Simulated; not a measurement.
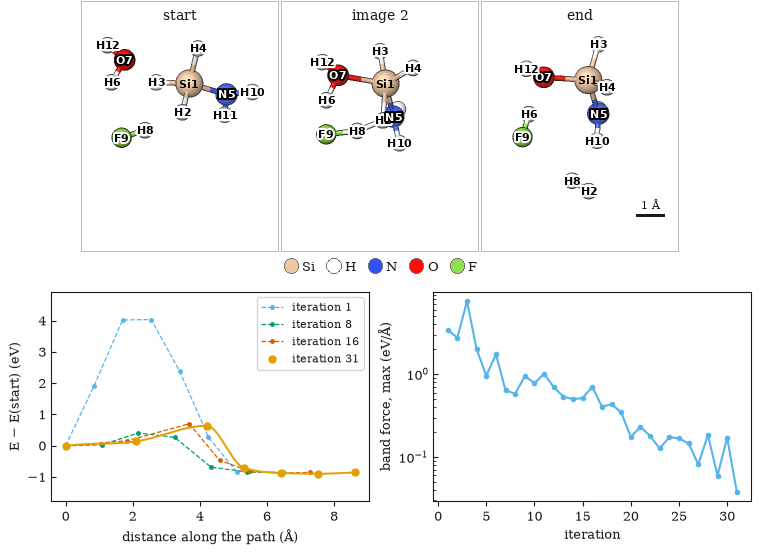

A nudged-elastic-band calculation for SiNH8OF. Images are numbered from 0 (start) to 6 (end). The plot follows the band through its iterations. The picture is a ball-and-stick view, seen at a tilt.

All numbers below come from RKS PBE0-D4/def2-SVP.

Input file:
```yaml
crystal:
  periodic: [false, false, false]
  atoms:
    - {symbol: Si, position_ang: [-0.752624, -0.102436, 0.416673]}
    - {symbol: H, position_ang: [0.523417, 0.644064, 0.725261]}
    - {symbol: H, position_ang: [-1.003371, 0.020520, -1.036846]}
    - {symbol: H, position_ang: [-0.578186, -1.486415, 0.901074]}
    - {symbol: N, position_ang: [-2.112593, 0.566757, 1.223709]}
    - {symbol: H, position_ang: [2.067907, -0.691386, -1.320187]}
    - {symbol: O, position_ang: [1.482721, -1.406748, -1.045705]}
    - {symbol: H, position_ang: [1.617288, 1.122953, -0.267049]}
    - {symbol: F, position_ang: [2.309236, 1.284452, -0.878756]}
    - {symbol: H, position_ang: [-2.234771, 0.434370, 2.214399]}
    - {symbol: H, position_ang: [-2.509838, 1.442038, 0.923957]}
    - {symbol: H, position_ang: [1.190713, -1.828169, -1.856630]}
basis:
  gaussian: {orbitals: def2-SVP}
hamiltonian: {xc: pbe0, dispersion: d4}
neb:
  images: 5
  climbing: true
  max_iterations: 40
  initial_path: idpp
  final_atoms:
    - {symbol: Si, position_ang: [-0.810720, -0.989322, -0.208461]}
    - {symbol: H, position_ang: [1.338792, 1.523219, 2.194385]}
    - {symbol: H, position_ang: [-1.984646, -1.710282, -0.756988]}
    - {symbol: H, position_ang: [0.003511, -1.776926, 0.736376]}
    - {symbol: N, position_ang: [-1.404139, 0.409294, 0.544012]}
    - {symbol: H, position_ang: [1.681210, -0.018710, -1.012788]}
    - {symbol: O, position_ang: [0.270778, -0.741658, -1.466065]}
    - {symbol: H, position_ang: [1.647918, 1.346658, 1.535512]}
    - {symbol: F, position_ang: [2.415544, 0.455971, -0.653060]}
    - {symbol: H, position_ang: [-0.816380, 1.012288, 1.096171]}
    - {symbol: H, position_ang: [-2.261772, 0.854440, 0.266825]}
    - {symbol: H, position_ang: [-0.080196, -0.364971, -2.276018]}
```

Run as
```bash
dft run in.yaml --threads 4 --pin off --events-out ev --progress --plain --max-ram 9574MiB
```

**How did the profile develop, and is the result final?**

The run is converged, with reservations. The band converged in 31 iterations. The largest component of the band force went from 3.4 to 0.038 eV/Å. The climbing image converged on the top of the path. The largest force component is 0.31 eV/Å at the start and 0.53 eV/Å at the end; unless such forces sit on atoms held in place, that end is no minimum, and the barrier measured from it can be far off. The first iteration put the highest image at 4.04 eV. The energy climbs by 0.64 eV to image 2 and then falls by 1.49 eV, so the end point sits at −0.85 eV. Image 5 lies below both ends, at −0.89 eV, so an end isn't at the bottom of its valley.

The run took 3.9 min on 4 threads of Arm Neoverse V1 (shared host).
